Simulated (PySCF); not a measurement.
Run report: CH8O4Si3, geometry relaxation

- system: CH8O4Si3, SMILES CO[SiH]1O[SiH2]O[SiH2]O1
- method: PBE0-D3(BJ)/def2-SVP geometry optimisation, gas phase (PySCF 2.14.0)

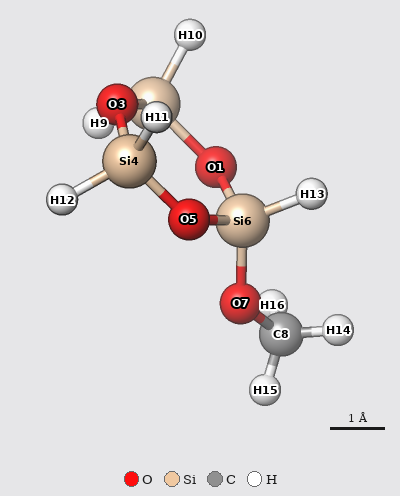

Fig. 1: The starting structure (ball-and-stick view, seen at an oblique angle; atoms are numbered from 1 in the order of the input). Bond lengths as drawn: C–H 1.08 to 1.10 Å, C–O 1.40 Å, H–Si 1.44 to 1.49 Å and O–Si 1.59 to 1.66 Å.

### Input
```
{"job": {"xc": "PBE0", "basis": "def2-SVP", "d3": "d3bj", "grid": 2, "kind": "geom", "shake": 0.01}, "charge": 0, "multiplicity": 1}
O      0.142326     0.953476     0.642512
Si    -1.318814     1.737952     0.642673
O     -2.492282     0.679984     0.223446
Si    -2.342019    -0.846728    -0.308610
O     -0.828965    -1.335490    -0.296357
Si     0.456367    -0.578803     0.340713
O      1.598398    -0.753598    -0.787095
C      2.938582    -0.343264    -0.697540
H     -1.245428     2.768960    -0.369500
H     -1.584859     2.134750     2.028124
H     -3.098407    -1.664331     0.675082
H     -2.786353    -0.854741    -1.690069
H      0.742407    -1.172087     1.622732
H      3.409384    -0.890010     0.116580
H      3.404345    -0.581939    -1.642479
H      2.993865     0.734553    -0.478068
```

The first line tells a small driver script what to run in PySCF; the rest is the geometry in Å.

Hardware: 1 CPU thread, shared host.

Launch command:
```bash
OMP_NUM_THREADS=1 python <driver script> task.json out
```

### Log
```
step   0  E = -1211.31413514  max force = 0.049614
step   1  E = -1211.33201285  max force = 0.009424
step   2  E = -1211.33267771  max force = 0.002731
step   3  E = -1211.33288587  max force = 0.002010
step   4  E = -1211.33301124  max force = 0.002356
step   5  E = -1211.33320905  max force = 0.003442
step   6  E = -1211.33335040  max force = 0.003497
step   7  E = -1211.33346571  max force = 0.001781
step   8  E = -1211.33353646  max force = 0.000933
step   9  E = -1211.33358673  max force = 0.001211
step  10  E = -1211.33362727  max force = 0.001596
step  11  E = -1211.33365158  max force = 0.001146
step  12  E = -1211.33366344  max force = 0.000578
step  13  E = -1211.33366766  max force = 0.000432
optimisation converged
```

### Trajectory as extended XYZ (Å, eV, eV/Å), 14 frames, from step=0 to step=13
```
16
Properties=species:S:1:pos:R:3:forces:R:3 step=0 energy=-32961.53652
O     0.1423    0.9535    0.6425   -0.4400   1.9139   0.1571
Si   -1.3188    1.7380    0.6427    0.2468   0.2532   0.5294
O    -2.4923    0.6800    0.2235   -0.2233   0.8313   0.2207
Si   -2.3420   -0.8467   -0.3086   -2.5512  -0.8560  -0.0215
O    -0.8290   -1.3355   -0.2964    1.3220  -0.7601  -0.2036
Si    0.4564   -0.5788    0.3407    1.0374  -1.6171  -0.0056
O     1.5984   -0.7536   -0.7871    0.5160  -0.0449  -0.5232
C     2.9386   -0.3433   -0.6975   -0.9997   0.1198   0.4403
H    -1.2454    2.7690   -0.3695   -0.0144   0.7624  -0.3384
H    -1.5849    2.1347    2.0281   -0.0601   0.4411   0.2711
H    -3.0984   -1.6643    0.6751   -0.2087  -0.2020  -0.2313
H    -2.7864   -0.8547   -1.6901   -0.4601  -0.2340  -0.6157
H     0.7424   -1.1721    1.6227    0.4576  -0.5159   0.6793
H     3.4094   -0.8900    0.1166    0.6132  -0.1854   0.2663
H     3.4043   -0.5819   -1.6425    0.5331   0.0068  -0.4738
H     2.9939    0.7346   -0.4781    0.2313   0.0868  -0.1511
16
Properties=species:S:1:pos:R:3:forces:R:3 step=1 energy=-32962.02300
O     0.1203    0.9581    0.6423   -0.1665   0.3416   0.0347
Si   -1.3330    1.7830    0.6556    0.0774  -0.4846  -0.0219
O    -2.5184    0.6934    0.2270    0.0892   0.0774   0.0078
Si   -2.4503   -0.8810   -0.3177   -0.0887   0.2609   0.1663
O    -0.8632   -1.3444   -0.2827    0.2639  -0.0491   0.0777
Si    0.4869   -0.6236    0.3485   -0.1773  -0.2109  -0.2120
O     1.6629   -0.7696   -0.7808    0.0304   0.0316  -0.0163
C     2.9971   -0.3426   -0.6862   -0.2165  -0.0566   0.1153
H    -1.2707    2.8660   -0.3468   -0.0162   0.1804  -0.0306
H    -1.5974    2.2575    2.0351   -0.0221   0.1204   0.0039
H    -3.2376   -1.7272    0.6168   -0.0421  -0.0382  -0.0885
H    -2.9367   -0.9281   -1.7124   -0.1019  -0.0842  -0.0995
H     0.8430   -1.2528    1.6286    0.1664  -0.1350   0.1381
H     3.5289   -0.8779    0.1194    0.0899   0.0006  -0.0155
H     3.4938   -0.5624   -1.6413    0.0714   0.0435   0.0053
H     3.0629    0.7403   -0.4829    0.0426   0.0023  -0.0649
16
Properties=species:S:1:pos:R:3:forces:R:3 step=2 energy=-32962.04109
O     0.1253    0.9423    0.6529   -0.1097   0.1387   0.0675
Si   -1.3184    1.7770    0.6530    0.0770  -0.1239  -0.0331
O    -2.5120    0.7043    0.2172    0.0378  -0.0259  -0.0259
Si   -2.4562   -0.8730   -0.3179   -0.0830   0.1313  -0.0027
O    -0.8707   -1.3571   -0.2700    0.1334  -0.0115   0.1153
Si    0.4843   -0.6467    0.3588   -0.0565  -0.1404  -0.0584
O     1.6562   -0.7815   -0.7759    0.1120   0.0090  -0.0356
C     2.9838   -0.3350   -0.6823   -0.1052  -0.0047   0.0282
H    -1.2405    2.8748   -0.3440   -0.0110   0.0331   0.0236
H    -1.5942    2.2784    2.0234   -0.0065   0.0423  -0.0113
H    -3.2663   -1.7146    0.6000   -0.0145  -0.0165  -0.0281
H    -2.9445   -0.9407   -1.7184   -0.0181  -0.0224   0.0086
H     0.8774   -1.2926    1.6329    0.0278  -0.0083  -0.0290
H     3.5368   -0.8507    0.1230   -0.0042  -0.0094   0.0025
H     3.4905   -0.5477   -1.6343    0.0171   0.0000  -0.0087
H     3.0370    0.7515   -0.4961    0.0037   0.0088  -0.0129
16
Properties=species:S:1:pos:R:3:forces:R:3 step=3 energy=-32962.04676
O     0.1320    0.9236    0.6695   -0.0318  -0.0116   0.0704
Si   -1.2995    1.7717    0.6509    0.0422   0.0656  -0.0141
O    -2.4998    0.7148    0.2009   -0.0004  -0.0518  -0.0417
Si   -2.4593   -0.8655   -0.3208   -0.0372   0.0264  -0.0486
O    -0.8773   -1.3713   -0.2512    0.0126  -0.0042   0.1034
Si    0.4840   -0.6701    0.3679    0.0056  -0.0234  -0.0333
O     1.6513   -0.7955   -0.7742    0.0001  -0.0150  -0.0509
C     2.9675   -0.3248   -0.6809    0.0163   0.0206  -0.0011
H    -1.1996    2.8785   -0.3373   -0.0067  -0.0216   0.0098
H    -1.5918    2.2921    2.0118    0.0033  -0.0081  -0.0012
H    -3.2947   -1.6950    0.5853    0.0085  -0.0034   0.0068
H    -2.9390   -0.9505   -1.7245    0.0143   0.0151   0.0169
H     0.9000   -1.3251    1.6312   -0.0164   0.0162  -0.0339
H     3.5265   -0.8194    0.1338   -0.0031   0.0055   0.0065
H     3.4863   -0.5406   -1.6266   -0.0044  -0.0113   0.0020
H     3.0021    0.7658   -0.5136   -0.0030   0.0010   0.0088
16
Properties=species:S:1:pos:R:3:forces:R:3 step=4 energy=-32962.05017
O     0.1387    0.9021    0.6936    0.0246  -0.0876   0.0618
Si   -1.2788    1.7679    0.6493   -0.0019   0.1212  -0.0029
O    -2.4840    0.7261    0.1776   -0.0175  -0.0257  -0.0398
Si   -2.4603   -0.8580   -0.3273    0.0110  -0.0351  -0.0493
O    -0.8852   -1.3869   -0.2257   -0.0650  -0.0167   0.0753
Si    0.4829   -0.6940    0.3816    0.0381   0.0652  -0.0249
O     1.6430   -0.8116   -0.7705   -0.0419  -0.0229  -0.0360
C     2.9489   -0.3142   -0.6817    0.0672   0.0348  -0.0178
H    -1.1501    2.8773   -0.3328   -0.0031  -0.0355  -0.0064
H    -1.5918    2.2984    2.0020    0.0089  -0.0291   0.0050
H    -3.3227   -1.6692    0.5703    0.0163   0.0021   0.0172
H    -2.9199   -0.9554   -1.7366    0.0204   0.0289   0.0083
H     0.9128   -1.3552    1.6358   -0.0229   0.0135  -0.0180
H     3.5161   -0.7810    0.1440   -0.0116   0.0050   0.0071
H     3.4768   -0.5376   -1.6210   -0.0141  -0.0135   0.0063
H     2.9623    0.7802   -0.5362   -0.0085  -0.0044   0.0139
16
Properties=species:S:1:pos:R:3:forces:R:3 step=5 energy=-32962.05555
O     0.1519    0.8565    0.7525    0.0996  -0.1559   0.0421
Si   -1.2344    1.7611    0.6460   -0.0760   0.1245  -0.0024
O    -2.4449    0.7497    0.1208   -0.0272   0.0456  -0.0197
Si   -2.4563   -0.8436   -0.3450    0.0828  -0.1052  -0.0302
O    -0.9024   -1.4200   -0.1634   -0.1668  -0.0493   0.0173
Si    0.4799   -0.7415    0.4176    0.0763   0.1770  -0.0123
O     1.6208   -0.8452   -0.7585   -0.0822  -0.0209   0.0004
C     2.9049   -0.2914   -0.6860    0.0985   0.0359  -0.0257
H    -1.0384    2.8679   -0.3272    0.0037  -0.0371  -0.0234
H    -1.5941    2.3051    1.9817    0.0140  -0.0415   0.0104
H    -3.3771   -1.6094    0.5341    0.0166   0.0060   0.0195
H    -2.8611   -0.9632   -1.7685    0.0169   0.0350  -0.0051
H     0.9332   -1.4140    1.6549   -0.0171   0.0010   0.0053
H     3.4867   -0.6978    0.1617   -0.0117   0.0034   0.0025
H     3.4478   -0.5332   -1.6122   -0.0184  -0.0092   0.0089
H     2.8721    0.8078   -0.5862   -0.0089  -0.0092   0.0122
16
Properties=species:S:1:pos:R:3:forces:R:3 step=6 energy=-32962.05940
O     0.1613    0.8216    0.8065    0.1015  -0.1340   0.0298
Si   -1.1994    1.7564    0.6435   -0.1005   0.0581  -0.0158
O    -2.4091    0.7683    0.0705   -0.0153   0.0876   0.0041
Si   -2.4473   -0.8334   -0.3611    0.0994  -0.1044  -0.0081
O    -0.9180   -1.4461   -0.1048   -0.1628  -0.0590  -0.0211
Si    0.4764   -0.7748    0.4527    0.0763   0.1798  -0.0036
O     1.5979   -0.8691   -0.7450   -0.0654  -0.0018   0.0266
C     2.8660   -0.2740   -0.6921    0.0646   0.0142  -0.0205
H    -0.9447    2.8540   -0.3254    0.0071  -0.0202  -0.0218
H    -1.5981    2.3066    1.9652    0.0119  -0.0280   0.0094
H    -3.4171   -1.5578    0.5000    0.0075   0.0045   0.0097
H    -2.7988   -0.9687   -1.7969    0.0050   0.0241  -0.0104
H     0.9463   -1.4560    1.6775   -0.0043  -0.0103   0.0141
H     3.4599   -0.6342    0.1680   -0.0081  -0.0010  -0.0019
H     3.4149   -0.5301   -1.6105   -0.0118  -0.0018   0.0047
H     2.7984    0.8260   -0.6258   -0.0048  -0.0077   0.0048
16
Properties=species:S:1:pos:R:3:forces:R:3 step=7 energy=-32962.06253
O     0.1648    0.8008    0.8540    0.0425  -0.0541   0.0199
Si   -1.1796    1.7540    0.6436   -0.0696  -0.0193  -0.0285
O    -2.3830    0.7814    0.0312    0.0049   0.0776   0.0214
Si   -2.4348   -0.8277   -0.3752    0.0655  -0.0535   0.0031
O    -0.9287   -1.4629   -0.0570   -0.0795  -0.0432  -0.0190
Si    0.4736   -0.7909    0.4849    0.0408   0.0916  -0.0053
O     1.5765   -0.8786   -0.7309   -0.0195   0.0229   0.0339
C     2.8380   -0.2641   -0.6996    0.0041  -0.0195  -0.0084
H    -0.8788    2.8403   -0.3240    0.0062   0.0024  -0.0071
H    -1.6089    2.3054    1.9545    0.0059  -0.0035   0.0042
H    -3.4419   -1.5215    0.4679   -0.0033   0.0012  -0.0046
H    -2.7405   -0.9713   -1.8205   -0.0064   0.0062  -0.0090
H     0.9543   -1.4806    1.7002    0.0078  -0.0108   0.0084
H     3.4435   -0.6015    0.1614   -0.0001  -0.0033  -0.0045
H     3.3806   -0.5293   -1.6188   -0.0001   0.0062  -0.0018
H     2.7537    0.8353   -0.6494    0.0008  -0.0009  -0.0028
16
Properties=species:S:1:pos:R:3:forces:R:3 step=8 energy=-32962.06446
O     0.1618    0.7900    0.8963   -0.0134   0.0132   0.0115
Si   -1.1719    1.7527    0.6452   -0.0168  -0.0480  -0.0253
O    -2.3649    0.7896    0.0004    0.0134   0.0317   0.0240
Si   -2.4209   -0.8260   -0.3874    0.0165   0.0008  -0.0023
O    -0.9342   -1.4739   -0.0177   -0.0054  -0.0203   0.0047
Si    0.4716   -0.7961    0.5146    0.0061  -0.0025  -0.0151
O     1.5576   -0.8768   -0.7168    0.0180   0.0376   0.0277
C     2.8186   -0.2592   -0.7074   -0.0327  -0.0364  -0.0026
H    -0.8345    2.8313   -0.3191    0.0019   0.0123   0.0052
H    -1.6281    2.3057    1.9459    0.0002   0.0112  -0.0007
H    -3.4585   -1.4984    0.4356   -0.0067  -0.0016  -0.0104
H    -2.6882   -0.9765   -1.8399   -0.0079  -0.0054  -0.0034
H     0.9639   -1.4940    1.7209    0.0117  -0.0021  -0.0001
H     3.4379   -0.5930    0.1450    0.0043  -0.0034  -0.0040
H     3.3463   -0.5265   -1.6344    0.0061   0.0087  -0.0052
H     2.7320    0.8399   -0.6588    0.0045   0.0042  -0.0040
16
Properties=species:S:1:pos:R:3:forces:R:3 step=9 energy=-32962.06583
O     0.1546    0.7820    0.9388   -0.0420   0.0520   0.0035
Si   -1.1678    1.7514    0.6469    0.0257  -0.0408  -0.0111
O    -2.3474    0.7952   -0.0293    0.0095  -0.0170   0.0169
Si   -2.4059   -0.8264   -0.3989   -0.0222   0.0410  -0.0125
O    -0.9385   -1.4834    0.0227    0.0391  -0.0048   0.0241
Si    0.4698   -0.7985    0.5446   -0.0130  -0.0623  -0.0228
O     1.5380   -0.8687   -0.7028    0.0292   0.0398   0.0159
C     2.8008   -0.2554   -0.7155   -0.0379  -0.0360  -0.0003
H    -0.7959    2.8253   -0.3104   -0.0025   0.0111   0.0094
H    -1.6531    2.3089    1.9350   -0.0033   0.0140  -0.0037
H    -3.4739   -1.4794    0.4003   -0.0045  -0.0033  -0.0085
H    -2.6345   -0.9878   -1.8573   -0.0035  -0.0090   0.0019
H     0.9785   -1.5030    1.7402    0.0098   0.0059  -0.0039
H     3.4364   -0.5968    0.1216    0.0050  -0.0027  -0.0022
H     3.3085   -0.5184   -1.6549    0.0058   0.0069  -0.0053
H     2.7191    0.8437   -0.6589    0.0048   0.0052  -0.0014
16
Properties=species:S:1:pos:R:3:forces:R:3 step=10 energy=-32962.06693
O     0.1439    0.7804    0.9752   -0.0441   0.0578  -0.0035
Si   -1.1700    1.7513    0.6488    0.0488  -0.0124   0.0067
O    -2.3348    0.7968   -0.0525   -0.0015  -0.0539   0.0048
Si   -2.3921   -0.8292   -0.4074   -0.0431   0.0592  -0.0196
O    -0.9404   -1.4894    0.0598    0.0578   0.0062   0.0327
Si    0.4685   -0.7951    0.5703   -0.0208  -0.0820  -0.0247
O     1.5198   -0.8528   -0.6918    0.0177   0.0284   0.0008
C     2.7886   -0.2550   -0.7236   -0.0191  -0.0216   0.0014
H    -0.7728    2.8233   -0.3009   -0.0051   0.0042   0.0068
H    -1.6822    2.3144    1.9241   -0.0046   0.0085  -0.0039
H    -3.4849   -1.4691    0.3685   -0.0003  -0.0036  -0.0025
H    -2.5859   -1.0032   -1.8697    0.0024  -0.0064   0.0048
H     0.9971   -1.5024    1.7555    0.0049   0.0107  -0.0032
H     3.4402   -0.6204    0.0907    0.0026  -0.0016  -0.0002
H     3.2707   -0.5049   -1.6800    0.0017   0.0031  -0.0028
H     2.7230    0.8440   -0.6447    0.0025   0.0034   0.0022
16
Properties=species:S:1:pos:R:3:forces:R:3 step=11 energy=-32962.06759
O     0.1345    0.7901    0.9832   -0.0282   0.0251  -0.0035
Si   -1.1824    1.7535    0.6500    0.0446   0.0206   0.0168
O    -2.3397    0.7922   -0.0534   -0.0104  -0.0589  -0.0052
Si   -2.3880   -0.8341   -0.4072   -0.0377   0.0426  -0.0173
O    -0.9363   -1.4877    0.0710    0.0468   0.0147   0.0320
Si    0.4697   -0.7835    0.5763   -0.0170  -0.0545  -0.0203
O     1.5142   -0.8330   -0.6911   -0.0038   0.0079  -0.0147
C     2.7932   -0.2606   -0.7276    0.0090  -0.0013   0.0042
H    -0.7876    2.8281   -0.2978   -0.0042  -0.0034   0.0003
H    -1.7029    2.3185    1.9214   -0.0033  -0.0001  -0.0021
H    -3.4840   -1.4781    0.3606    0.0030  -0.0025   0.0025
H    -2.5718   -1.0128   -1.8702    0.0061  -0.0001   0.0034
H     1.0113   -1.4866    1.7581   -0.0005   0.0098  -0.0006
H     3.4508   -0.6633    0.0641   -0.0008  -0.0001   0.0008
H     3.2548   -0.4911   -1.6991   -0.0029  -0.0004   0.0000
H     2.7529    0.8370   -0.6161   -0.0006   0.0006   0.0038
16
Properties=species:S:1:pos:R:3:forces:R:3 step=12 energy=-32962.06791
O     0.1281    0.8002    0.9800   -0.0041  -0.0065   0.0000
Si   -1.1942    1.7557    0.6512    0.0182   0.0296   0.0103
O    -2.3488    0.7856   -0.0458   -0.0126  -0.0297  -0.0038
Si   -2.3885   -0.8390   -0.4030   -0.0137   0.0122  -0.0094
O    -0.9313   -1.4844    0.0735    0.0137   0.0077   0.0167
Si    0.4718   -0.7727    0.5728   -0.0028  -0.0083  -0.0032
O     1.5130   -0.8155   -0.6972   -0.0210  -0.0083  -0.0236
C     2.8011   -0.2655   -0.7297    0.0256   0.0117   0.0078
H    -0.8112    2.8325   -0.2991   -0.0014  -0.0073  -0.0037
H    -1.7149    2.3213    1.9223   -0.0005  -0.0057   0.0001
H    -3.4796   -1.4920    0.3640    0.0037  -0.0013   0.0036
H    -2.5713   -1.0185   -1.8660    0.0055   0.0037   0.0009
H     1.0234   -1.4693    1.7538   -0.0018   0.0041   0.0013
H     3.4583   -0.7030    0.0438   -0.0026   0.0008   0.0001
H     3.2498   -0.4758   -1.7118   -0.0042  -0.0016   0.0012
H     2.7827    0.8291   -0.5864   -0.0019  -0.0012   0.0018
16
Properties=species:S:1:pos:R:3:forces:R:3 step=13 energy=-32962.06803
O     0.1262    0.8036    0.9789    0.0083  -0.0127   0.0020
Si   -1.1981    1.7562    0.6523   -0.0019   0.0150  -0.0012
O    -2.3523    0.7816   -0.0410   -0.0093  -0.0017   0.0044
Si   -2.3887   -0.8418   -0.3997    0.0044  -0.0042  -0.0037
O    -0.9293   -1.4836    0.0773   -0.0080  -0.0036   0.0022
Si    0.4733   -0.7687    0.5701    0.0054   0.0152   0.0097
O     1.5104   -0.8069   -0.7035   -0.0189  -0.0102  -0.0222
C     2.8026   -0.2658   -0.7317    0.0203   0.0104   0.0090
H    -0.8209    2.8321   -0.3011    0.0007  -0.0049  -0.0032
H    -1.7182    2.3221    1.9234    0.0008  -0.0047   0.0011
H    -3.4774   -1.4991    0.3670    0.0018  -0.0005   0.0018
H    -2.5693   -1.0210   -1.8628    0.0025   0.0029  -0.0005
H     1.0321   -1.4619    1.7495    0.0001  -0.0001   0.0014
H     3.4584   -0.7196    0.0335   -0.0018   0.0008  -0.0006
H     3.2469   -0.4651   -1.7181   -0.0025  -0.0009   0.0006
H     2.7928    0.8267   -0.5720   -0.0018  -0.0010  -0.0007
```

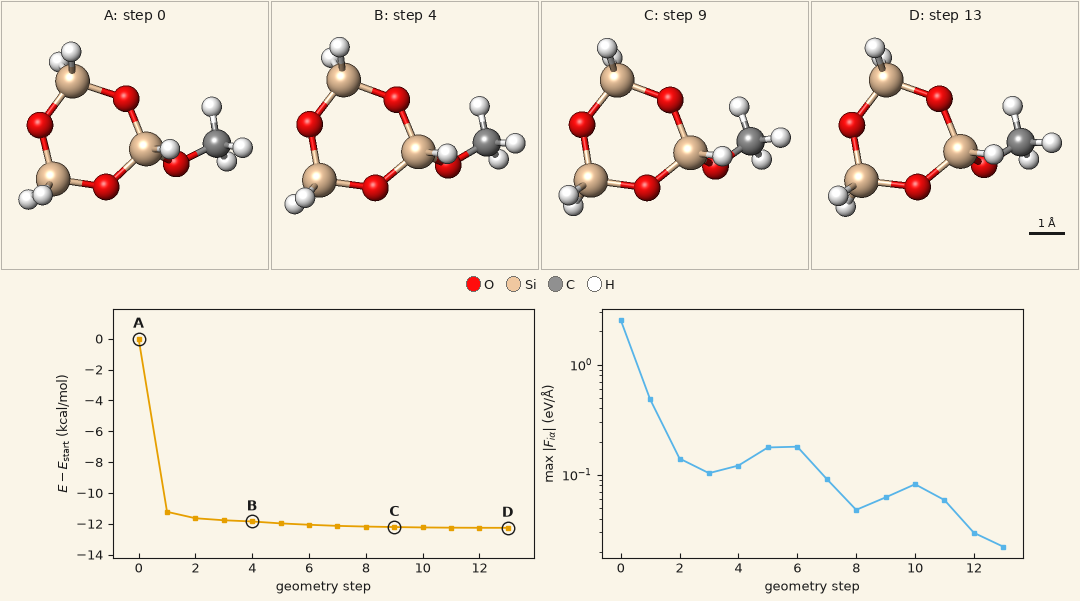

Fig. 2: Frames of the relaxation (ball-and-stick view, seen at a tilt) above the curves, on which the letters mark them (steps are counted from 0).

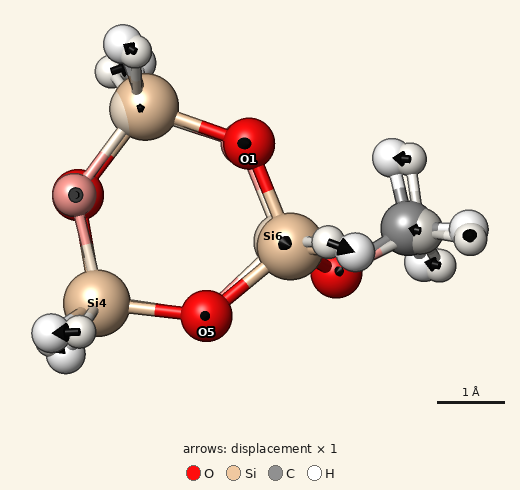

Fig. 3: Start (faint) and end (solid) with the displacements as black arrows, at true length (ball-and-stick view, seen at a tilt). The two geometries are laid on each other by the best rigid fit. H11 moves most after the best rigid fit: 0.45 Å. By element the largest moves are H 0.45 Å, O 0.44 Å, Si 0.29 Å, C 0.19 Å. Distances before and after: O1–Si6 1.593 → 1.661 Å, Si2–H9 1.447 → 1.486 Å, O3–Si4 1.624 → 1.663 Å, Si6–H13 1.441 → 1.478 Å. Among the angles that change: H9–Si2–H10 118.5° → 111.2°, H11–Si4–H12 118.1° → 111.5°, O3–Si4–H11 104.7° → 109.7°. The energy falls by 12.3 kcal/mol in 13 geometry steps. The largest force component goes from 2.6 to 0.022 eV/Å. (Atoms are counted from 1 in the order of the input.)

### Key numbers

```csv
quantity,value
outcome,converged
total energy,−1211.333668 hartree
dipole moment,1.18 D
point group,C1
wall time,4.6 min
peak memory,0.83 GiB
```

Hardware used: one thread of Arm Neoverse V1. The machine was shared with other jobs.
